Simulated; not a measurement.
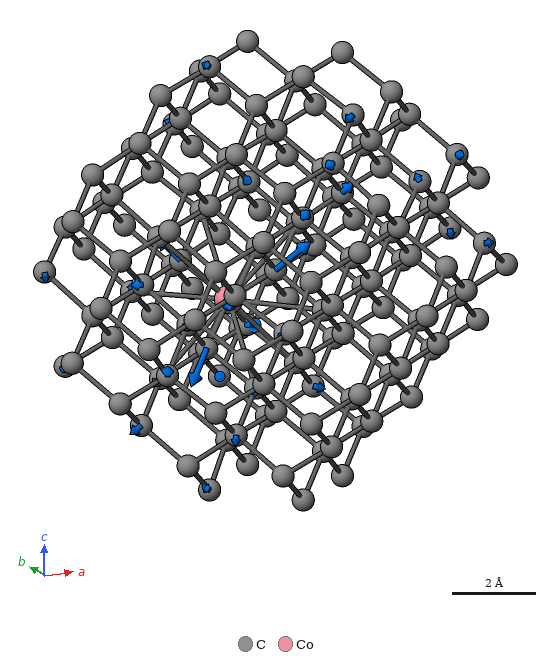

This is a relaxation of a defect cell of composition C₂₁₅Co. The starting structure is drawn; blue arrows show the displacements, magnified 5 times.

A ball-and-stick model of the atoms within 5.8 Å of the atom that moves most (axes of the cell of the calculation (origin shifted)), seen slightly off an axis.

The calculation used an electronic-structure code, DFT, PBEsol, PAW, plane waves. Settings: plane-wave cutoff 420 eV; k-point mesh 1 × 1 × 1; mesh shifted by (0.25, 0.25, 0.25); collinear spin; atoms relaxed in a fixed cell; force threshold 0.03 eV/Å; at most 80 steps.

### Atoms of which element are displaced furthest, and by how much?

Carbon: up to 0.24 Å, against 0.11 Å for cobalt.

### What happened in the run?

After 6 geometry steps the energy has fallen by 9.689 eV per cell of the calculation. The largest force component goes from 9.3 to 0.026 eV/Å. The atom that moves furthest is a C atom (0.24 Å roughly along [1 −1 1]). Largest moves by element: C 0.24 Å, Co 0.11 Å. The lattice vectors keep their values. Near-neighbour distances that change, for instance: C–Co 1.529 → 1.749 Å, C–Co 1.513 → 1.730 Å, C–Co 2.480 → 2.616 Å, C–Co 1.606 → 1.732 Å. Bond angles that change, for instance: C–C–Co 110.2° → 99.5°, C–C–C 113.5° → 103.3°, C–C–Co 109.2° → 99.4°.

The PBEsol relaxation behind this (216 atoms in its input) needed 18 s (wall time) on one NVIDIA GB200 GPU, with 8 threads of Arm Neoverse V2. Launch command: `dft run in.yaml --threads 8 --pin off --max-ram 118750MiB --runs-dir r --events-out ev --progress --plain --backend cuda --devices 0, --max-vram 170GiB`. The host was shared with other jobs. The program was a development build.
